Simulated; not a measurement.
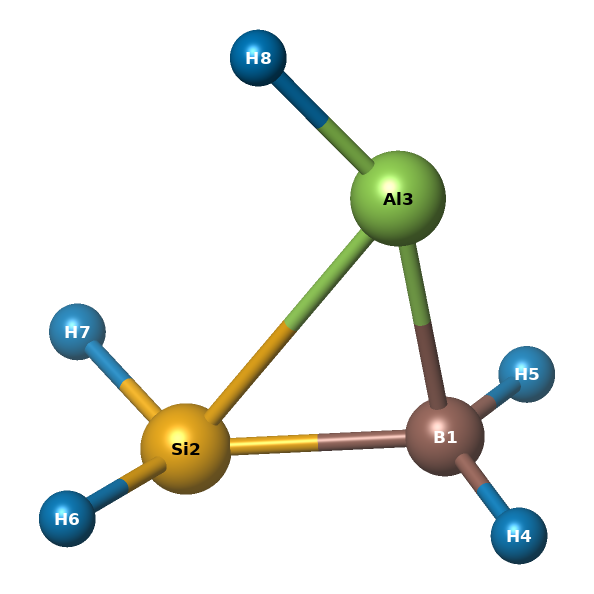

Atoms carry their numbers in the input. The species is neutral and a spin doublet. The computed structure is the end point of a PBE0-D4/def2-TZVP optimisation. No frequency run is at hand to confirm it as a minimum.

> Which bond is the longest?

Si2–Al3, 2.765 Å.

The PBE-D4/def2-TZVPP run behind this (8 atoms in its input) needed 4.1 s (wall time) on 2 threads of Arm Neoverse V2. The host was shared with other jobs. The program was a development build.
